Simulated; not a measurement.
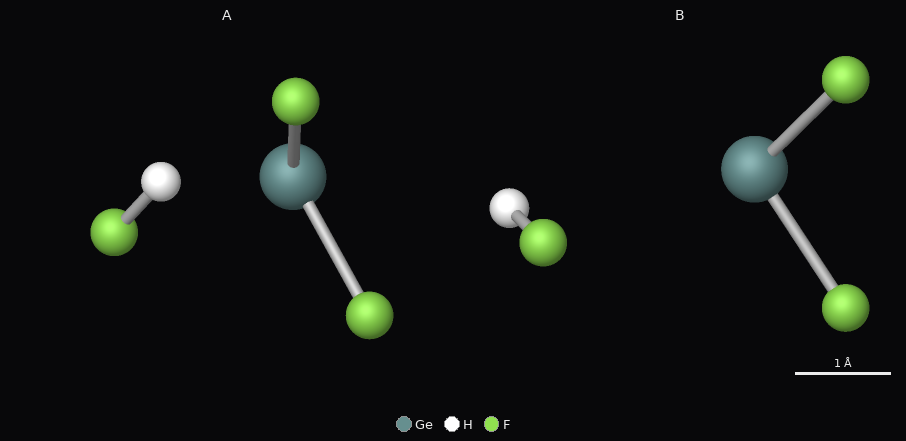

Two geometries of GeHF₃, drawn at one scale. One is the start of a relaxation, the other its converged end. A ball-and-stick model, seen at a tilt.

Theory: RKS PBE0/def2-SVP. Set-up: no spin polarisation; force threshold 0.03 eV/Å; at most 50 steps.

Which geometry has the lower energy?

Structure A is the relaxed one. The run was meant to prepare an end point of a later path (reaction) calculation, from a guessed geometry; whether the relaxed structure still is that end point isn't judged here. The H atom moves most after the best rigid fit: 1.32 Å. By element the largest moves are H 1.32 Å, F 1.06 Å, Ge 0.35 Å. Among the contacts that change: F–Ge 2.871 → 2.338 Å, Ge–H 2.755 → 2.332 Å, F–Ge 1.747 → 1.816 Å, F–H 0.922 → 0.951 Å. Bond angles that change, for instance: F–Ge–F 98.9° → 95.2°. After 27 accepted moves (34 points after the start) the energy has fallen by 41.1 kJ/mol. Largest force component: 0.2 eV/Å at the start, 0.019 eV/Å at the end. The line search rejected the trial steps at points 1, 6, 11, 14, 17, 21, 30 of the run, counted from 0. The forces were under the threshold at step 9 (counted from 0), but the run went on from there.

Limits of the set-up: the start holds two separate molecules, 2.8 Å apart at their closest, whose relative position is a soft coordinate and is computed without a dispersion correction.

Timing: the PBE0/def2-SVP relaxation behind this (5 atoms in its input) took 52 s on one thread of Intel Xeon 6975P-C (Granite Rapids), with a peak memory of 0.17 GiB. The command was `dft run input.yaml --threads 1 --pin off --max-ram 2048MiB --backend cpu --events-out ev --progress --plain --runs-dir out`. The host was shared with other jobs. The program was a development build.
